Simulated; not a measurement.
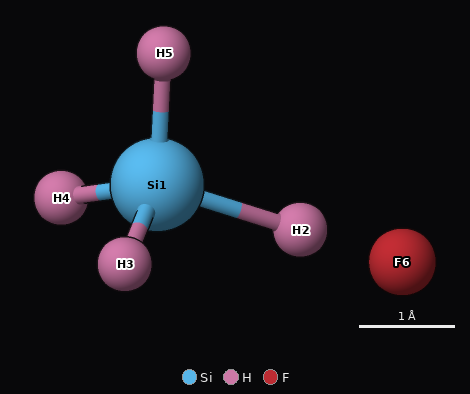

**Figure 1.** The input geometry (ball-and-stick view, seen at a tilt; atoms are numbered from 1 in the order of the input). Bond lengths as drawn: H–Si 1.46 to 1.71 Å.

## Geometry relaxation of SiH4F

The run: geometry relaxation of SiH4F, multiplicity 2. Method and program: UKS PBE0-D4/def2-SVP.

The input holds or restrains some coordinates. It belongs to a series of runs on one base structure; here: pulled along the bonds that form and break, towards end A. Figures and captions count atoms from 1; the log counts them from 0 in places.

### Input file
```yaml
crystal:
  periodic: [false, false, false]
  atoms:
    - { symbol: Si, position_ang: [0.0, 0.0, 0.0] }
    - { symbol: H, position_ang: [0.0, 0.0, 1.71] }
    - { symbol: H, position_ang: [1.3768, 0.0, -0.4862] }
    - { symbol: H, position_ang: [-0.6877, 1.1914, -0.4862] }
    - { symbol: H, position_ang: [-0.6877, -1.1914, -0.4862] }
    - { symbol: F, position_ang: [0.0, 0.0, 2.93] }
magnetization:
  spin_polarized: true
  initial_magnetization: 1
basis:
  gaussian: { orbitals: def2-SVP }
hamiltonian:
  xc: pbe0
  dispersion: d4
relax:
  f_tol: 0.15
  max_steps: 25
  restrain:
    - { distance: [1, 5], at: 2.12, k: 30.0 }
    - { distance: [0, 1], at: 1.46, k: 30.0 }
output:
  orbitals: {}
```

Command:
```bash
dft run input.yaml --threads 1 --pin off --max-ram 2048MiB --backend cpu --events-out ev --progress --plain --runs-dir out
```

### Output
```
The last accepted step is kept in [file] (removed where the run ends without a failure and the disk answers)
Engine: dft, aarch64-unknown-linux-gnu
Functional definition: PBE0
  parameter a = 0.25
  parameter kappa = 0.804
  parameter beta = 0.06672455060314922
  exchange = (1 - a)*pbe_x(kappa = kappa, mu = beta*pi^2/3) + a*exact_x
  correlation = pbe_c(beta = beta)
538 factors; integrals over basis functions are off by at most 5.8e-4 eV
mean field evaluation 1: about -10644.3797 eV, gradient 2.1e1 eV
mean field evaluation 2: about -10641.1443 eV, gradient 3.8e1 eV
mean field evaluation 4: about -10646.0387 eV, gradient 8.6e-1 eV
mean field evaluation 8: about -10646.0486 eV, gradient 1.8e-2 eV
mean field evaluation 16: about -10646.0486 eV, gradient 3.5e-5 eV
mean field -10646.04855895 eV, -391.2350683904 hartree, gradient 3.5e-5 eV, S^2 0.756936; 0 other end points of the search recorded, 0 dependent functions left out
the calculation of the forces begins
reference -10646.04857700 eV, -391.2350690537 hartree; 14, 13 occupied and 38, 39 virtual orbitals, 538 factors
relax step   1: F+E_penalty+E_count = -10646.09171884 eV  Δ(F+E_penalty+E_count) = +0.000e0 eV  max|allowed force component| = 2.616e0 eV/Å  E_restraint = 13.08750000 eV  max|allowed force component, restraints' pulls added| = 3.188e1 eV/Å  Δτ_max = 0.0000 Å  (28 SCF iters, accepted)
  distance H 1 - F 5 = 1.2200 Å
  distance Si 0 - H 1 = 1.7100 Å
these checks for a lower state are left out or cut short: starts, cluster_reference, orbital_swaps, neighbouring_geometries, increment
538 factors; integrals over basis functions are off by at most 6.1e-4 eV
mean field -10645.51842090 eV, -391.2155861764 hartree, gradient 2.5e-5 eV, S^2 0.755452; 0 other end points of the search recorded, 0 dependent functions left out
the calculation of the forces begins
reference -10645.51843973 eV, -391.2155868684 hartree; 14, 13 occupied and 38, 39 virtual orbitals, 538 factors
relax step   2: F+E_penalty+E_count = -10645.55889345 eV  Δ(F+E_penalty+E_count) = +5.328e-1 eV  max|allowed force component| = 1.041e0 eV/Å  E_restraint = 4.24297765 eV  max|allowed force component, restraints' pulls added| = 1.671e1 eV/Å  Δτ_max = 0.1958 Å  (37 SCF iters, accepted)
  distance H 1 - F 5 = 1.5920 Å
  distance Si 0 - H 1 = 1.5238 Å
these checks for a lower state are left out or cut short: starts, cluster_reference, orbital_swaps, neighbouring_geometries, increment
538 factors; integrals over basis functions are off by at most 6.7e-4 eV
mean field evaluation 32: about -10645.2278 eV, gradient 2.6e-5 eV
mean field -10645.22778317 eV, -391.2049054368 hartree, gradient 4.5e-7 eV, S^2 0.752430; 0 other end points of the search recorded, 0 dependent functions left out
the calculation of the forces begins
reference -10645.22780282 eV, -391.2049061590 hartree; 14, 13 occupied and 38, 39 virtual orbitals, 538 factors
relax step   3: F+E_penalty+E_count = -10645.26691164 eV  Δ(F+E_penalty+E_count) = +2.920e-1 eV  max|allowed force component| = 2.331e0 eV/Å  E_restraint = 0.58777669 eV  max|allowed force component, restraints' pulls added| = 5.420e0 eV/Å  Δτ_max = 0.1920 Å  (88 SCF iters, accepted)
  distance H 1 - F 5 = 1.9272 Å
  distance Si 0 - H 1 = 1.4150 Å
these checks for a lower state are left out or cut short: starts, cluster_reference, orbital_swaps, neighbouring_geometries, increment
538 factors; integrals over basis functions are off by at most 6.6e-4 eV
mean field -10645.25496550 eV, -391.2059043692 hartree, gradient 1.7e-7 eV, S^2 0.751906; 0 other end points of the search recorded, 0 dependent functions left out
the calculation of the forces begins
reference -10645.25498549 eV, -391.2059051039 hartree; 14, 13 occupied and 38, 39 virtual orbitals, 538 factors
relax step   4: F+E_penalty+E_count = -10645.29259516 eV  Δ(F+E_penalty+E_count) = -2.568e-2 eV  max|allowed force component| = 9.261e-1 eV/Å  E_restraint = 0.00411171 eV  max|allowed force component, restraints' pulls added| = 2.472e-1 eV/Å  Δτ_max = 0.1964 Å  (89 SCF iters, accepted)
  distance H 1 - F 5 = 2.1057 Å
  distance Si 0 - H 1 = 1.4683 Å
these checks for a lower state are left out or cut short: starts, cluster_reference, orbital_swaps, neighbouring_geometries, increment
538 factors; integrals over basis functions are off by at most 6.6e-4 eV
mean field evaluation 64: about -10645.2594 eV, gradient 5.8e-6 eV
mean field -10645.25938005 eV, -391.2060666010 hartree, gradient 5.8e-6 eV, S^2 0.751887; 0 other end points of the search recorded, 0 dependent functions left out
the calculation of the forces begins
reference -10645.25940012 eV, -391.2060673383 hartree; 14, 13 occupied and 38, 39 virtual orbitals, 538 factors
relax step   5: F+E_penalty+E_count = -10645.29690696 eV  Δ(F+E_penalty+E_count) = -4.312e-3 eV  max|allowed force component| = 7.488e-1 eV/Å  E_restraint = 0.00496738 eV  max|allowed force component, restraints' pulls added| = 2.016e-2 eV/Å  Δτ_max = 0.0193 Å  (44 SCF iters, accepted)
  distance H 1 - F 5 = 2.1110 Å
  distance Si 0 - H 1 = 1.4758 Å
538 factors; integrals over basis functions are off by at most 6.6e-4 eV
mean field evaluation 96: about -10645.2032 eV, gradient 1.9e-1 eV
```

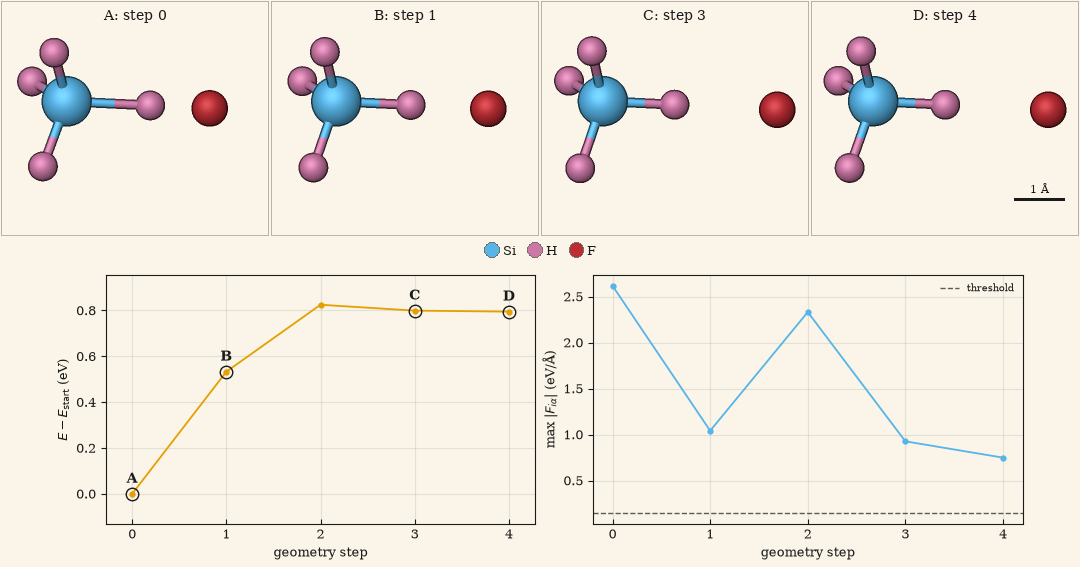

**Figure 2.** Frames of the restrained relaxation (ball-and-stick view, seen at a tilt) above the curves, on which the letters mark them (the first geometry is step 0 here and step 1 in the log).

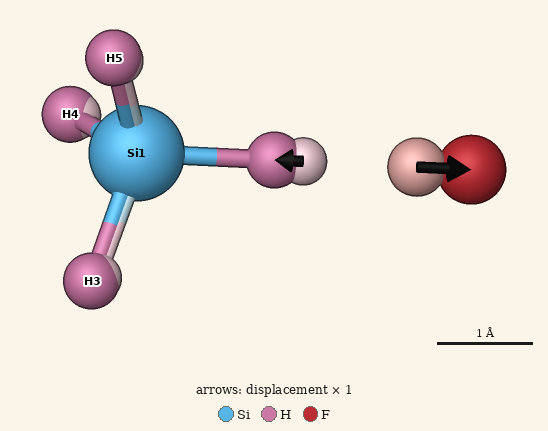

**Figure 3.** Start (faint) and end (solid) with the displacements as black arrows, at true length (ball-and-stick view, seen at a tilt). The two geometries are laid on each other by the best rigid fit. After 4 geometry steps the energy has risen by 0.795 eV. The largest force component goes from 2.6 to 0.75 eV/Å. The largest move after the best rigid fit is that of F6, 0.58 Å. By element the largest moves are F 0.58 Å, H 0.31 Å, Si 0.07 Å. Distances before and after: Si1–H2 1.710 → 1.476 Å, Si1–H3 1.460 → 1.492 Å. (Atoms are counted from 1 in the order of the input.)

```
mean field -10645.25938005 eV, -391.2060666010 hartree, gradient 5.8e-6 eV, S^2 0.751887; 5 other end points of the search recorded, 0 dependent functions left out
the calculation of the forces begins
reference -10645.25940012 eV, -391.2060673383 hartree; 14, 13 occupied and 38, 39 virtual orbitals, 538 factors
Total energy: -10645.29692702 eV, -391.2074464266 hartree
Atom 0 at     0.000286     0.000000    -0.072961 Å, force     0.000067     0.000000    -0.494750 eV/Å
Atom 1 at     0.000121     0.000000     1.402858 Å, force    -0.000074     0.000000     0.748813 eV/Å
Atom 2 at     1.412199    -0.000000    -0.553957 Å, force     0.003179    -0.000000     0.003766 eV/Å
Atom 3 at    -0.705587     1.222704    -0.554202 Å, force    -0.001596     0.002749     0.003758 eV/Å
Atom 4 at    -0.705587    -1.222704    -0.554202 Å, force    -0.001596    -0.002749     0.003758 eV/Å
Atom 5 at    -0.000032    -0.000000     3.513864 Å, force     0.000020    -0.000000    -0.265345 eV/Å
Dipole moment:     0.000017    -0.000000    -0.183645 e Å
```

### Trajectory as extended XYZ (Å, eV, eV/Å), 5 frames, from step=1 to step=5
```
6
Properties=species:S:1:pos:R:3:forces:R:3 step=1 energy=-10646.09172
Si    0.0000    0.0000    0.0000    0.0215   0.0000  -0.1298
H     0.0000    0.0000    1.7100    0.0000   0.0000   2.6163
H     1.3768    0.0000   -0.4862    0.6528   0.0000   0.0186
H    -0.6877    1.1914   -0.4862   -0.3371   0.5841   0.0111
H    -0.6877   -1.1914   -0.4862   -0.3371  -0.5841   0.0111
F     0.0000    0.0000    2.9300    0.0000   0.0000  -2.5272
6
Properties=species:S:1:pos:R:3:forces:R:3 step=2 energy=-10645.55889
Si    0.0002    0.0000   -0.0096    0.0078   0.0000  -0.1725
H     0.0000    0.0000    1.5142    0.0001   0.0000   1.0411
H     1.3999    0.0000   -0.4764    0.2924   0.0000  -0.0173
H    -0.6994    1.2117   -0.4765   -0.1501   0.2607  -0.0202
H    -0.6994   -1.2117   -0.4765   -0.1501  -0.2607  -0.0202
F     0.0000    0.0000    3.1062    0.0000   0.0000  -0.8109
6
Properties=species:S:1:pos:R:3:forces:R:3 step=3 energy=-10645.26691
Si    0.0003    0.0000   -0.0441    0.0035   0.0000  -1.3769
H     0.0001    0.0000    1.3709    0.0000   0.0000   2.3311
H     1.4075    0.0000   -0.4811    0.2997   0.0000  -0.1960
H    -0.7032    1.2183   -0.4812   -0.1516   0.2634  -0.1975
H    -0.7032   -1.2183   -0.4812   -0.1516  -0.2634  -0.1975
F     0.0000    0.0000    3.2982    0.0000   0.0000  -0.3631
6
Properties=species:S:1:pos:R:3:forces:R:3 step=4 energy=-10645.29260
Si    0.0003    0.0000   -0.0794    0.0001   0.0000  -0.4908
H     0.0001    0.0000    1.3889    0.0000   0.0000   0.9261
H     1.4177    0.0000   -0.5407   -0.0005   0.0000  -0.0543
H    -0.7083    1.2274   -0.5410    0.0002  -0.0002  -0.0544
H    -0.7083   -1.2274   -0.5410    0.0002   0.0002  -0.0544
F     0.0000    0.0000    3.4946    0.0000   0.0000  -0.2722
6
Properties=species:S:1:pos:R:3:forces:R:3 step=5 energy=-10645.29691
Si    0.0003    0.0000   -0.0730    0.0001   0.0000  -0.4948
H     0.0001    0.0000    1.4029   -0.0001   0.0000   0.7488
H     1.4122    0.0000   -0.5540    0.0032   0.0000   0.0038
H    -0.7056    1.2227   -0.5542   -0.0016   0.0027   0.0038
H    -0.7056   -1.2227   -0.5542   -0.0016  -0.0027   0.0038
F     0.0000    0.0000    3.5139    0.0000   0.0000  -0.2653
```

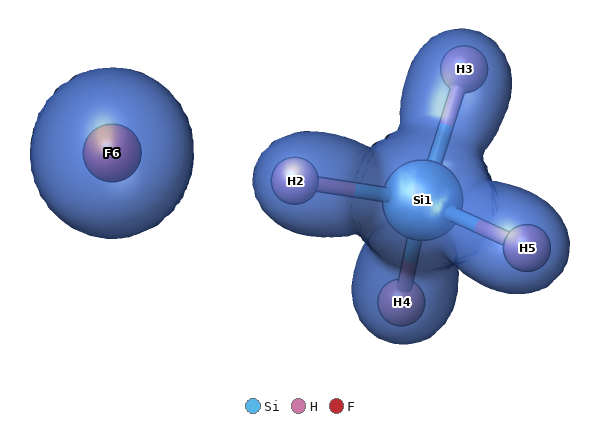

**Figure 4.** Isosurface of the total electron density at 0.5 e/Å³ (blue), seen at a tilt. At this value the surface falls into two separate pieces. It is pinched off along the F···H (2.11 Å) and F–H (2.11 Å) contacts. On the grid the lowest density along these lines, outside the cores, is 0.11 e/Å³ (F···H, 2.11 Å), 0.75 e/Å³ (Si–H, 1.48 Å) and 0.11 e/Å³ (F–H, 2.11 Å).

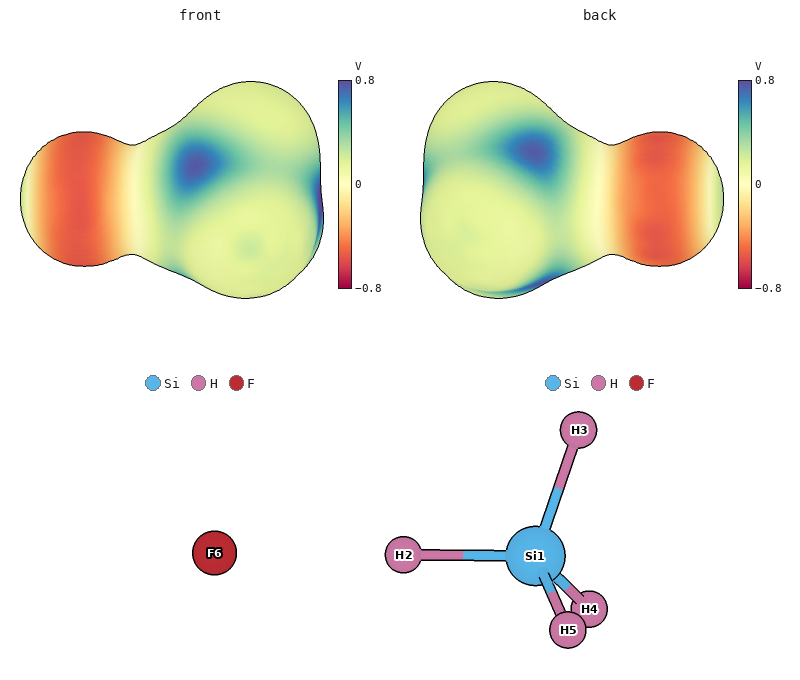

**Figure 5.** The molecular electrostatic potential painted on the density surface at 0.001 e/bohr³, seen face on and from behind; red is negative and blue positive. The bare structure is drawn below in the same view.

### Results in brief

| quantity | value |
| --- | --- |
| outcome | converged under the restraints of the input |
| total energy | −10645.2969 eV |
| mean-field energy | −10645.2594 eV |
| ⟨S²⟩ | 0.752 |
| largest force (length of the vector) at the end, held atoms and coordinates included | 0.749 eV/Å |
| hardware | 1 thread of Arm Neoverse V2, 24 GiB of memory available, shared host |
| wall time | 14 s |
| peak memory | 0.12 GiB |
